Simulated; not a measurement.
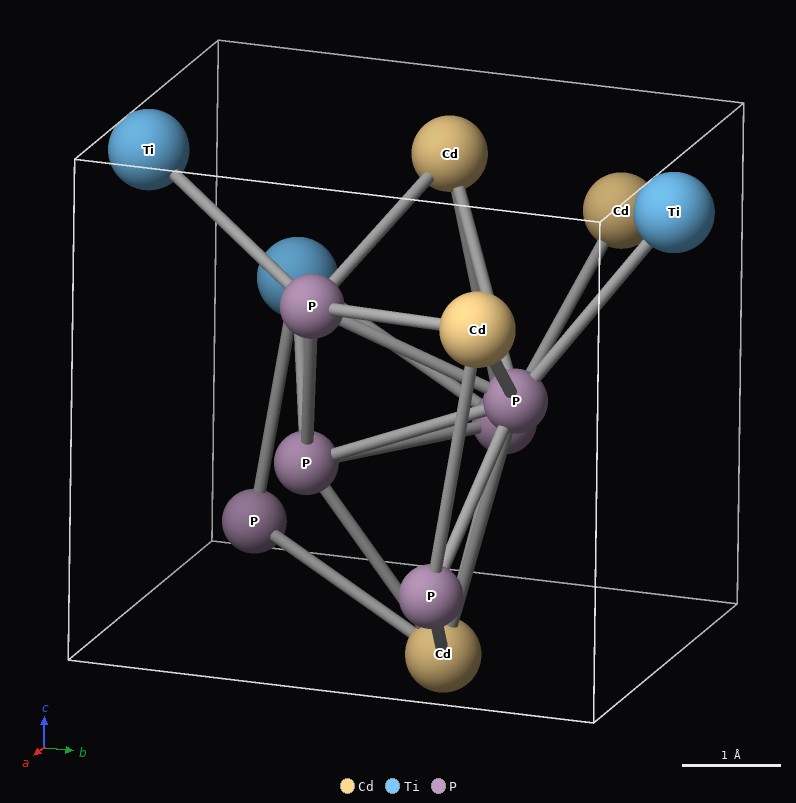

Ball-and-stick representation of a periodic structure, projected slightly off an axis. Lines trace the edges of the simulation cell.

```xyz
10
Lattice="5.5194 0.1030 0.6427 -0.0351 5.5866 -0.0867 -0.8435 -0.2103 5.1283" Properties=species:S:1:pos:R:3 pbc="T T T"
Cd    1.6712    2.9998    5.1229
Cd   -0.4637    4.2005    3.8893
Ti    2.6677    0.0895    5.1971
Ti    0.6951    1.1012    3.2275
P     0.9778    0.7387    0.6373
P     3.0175    4.1133    3.0235
P     2.9054    1.8567    2.0684
P     1.0563    3.4198    2.0357
P     3.8116    2.1757    4.1186
P     4.5838    3.6849    1.3985
```

Level of theory and settings: DFT, PAW plane waves, PBEsol+U, a 420 eV plane-wave basis, k-grid 3×3×4, Fermi-Dirac smearing of 0.1 eV, U_eff = 3.46 eV on Ti d, collinear spins. The state is ferromagnetic. The pressure of the cell is 13 GPa.

What net charge does each kind of atom have (Bader)?

Answer. Ti +1.23 to +1.26 e; Cd +0.18 e; P -0.88 to -0.29 e.

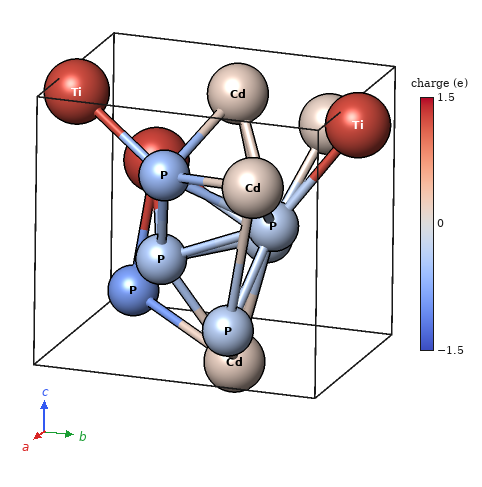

The atoms coloured by those charges.

Note that this is a made-up disordered cell, and that it hasn't been relaxed. A calculation with the program used it as input.

At this level of theory the cell isn't at rest (force components up to 2.2 eV/Å), so its distances can differ from those at equilibrium, the more so the softer the solid, and its magnetic state may change on relaxation.

The run behind this (10 atoms in its input) needed 1.7 min on 2 threads (processor not recorded). The program was a development build.
